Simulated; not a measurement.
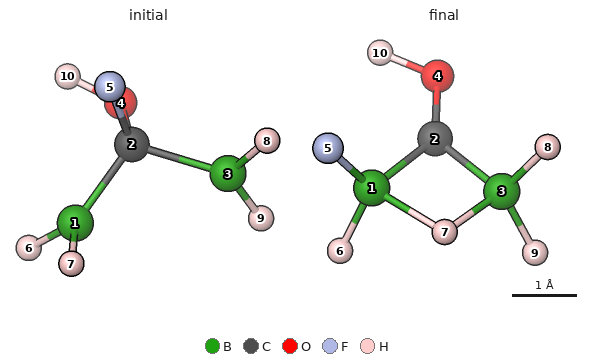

The structure of CH5B2FO (coarse preliminary run) before (left) and after (right) a relaxation, at one scale.

The picture is a ball-and-stick view, seen at a tilt.

The start comes from a force field.

Theory: RKS PBE-D4/def2-SVP. Settings: force threshold 0.03 eV/Å; at most 200 steps.

Q: What changed between the two?

A: After 27 accepted moves (28 points after the start) the energy has fallen by 55.5 kcal/mol. Largest force component: 2.3 eV/Å at the start, 0.02 eV/Å at the end. The line search rejected the trial step at point 26 of the run, counted from 0. The atom that moves furthest after the best rigid fit is F5 (1.61 Å). By element the largest moves are F 1.61 Å, H 1.33 Å, B 0.61 Å, C 0.58 Å, O 0.55 Å. Among the contacts that change: B3–H7 3.002 → 1.346 Å, C2–F5 1.377 → 2.564 Å, B1–F5 2.380 → 1.373 Å, B1–B3 2.530 → 2.056 Å. New bonds form: B1–F5 (2.38 → 1.37 Å), B3–H7 (3.00 → 1.35 Å). Bonds break: C2–F5 (1.38 → 2.56 Å). Bond angles that change, for instance: C2–B1–H7 120.9° → 88.6°, B1–C2–O4 111.0° → 141.1°, B1–C2–B3 108.3° → 83.3°. Cost: 42 s on 2 threads of Arm Neoverse V2 (shared host).
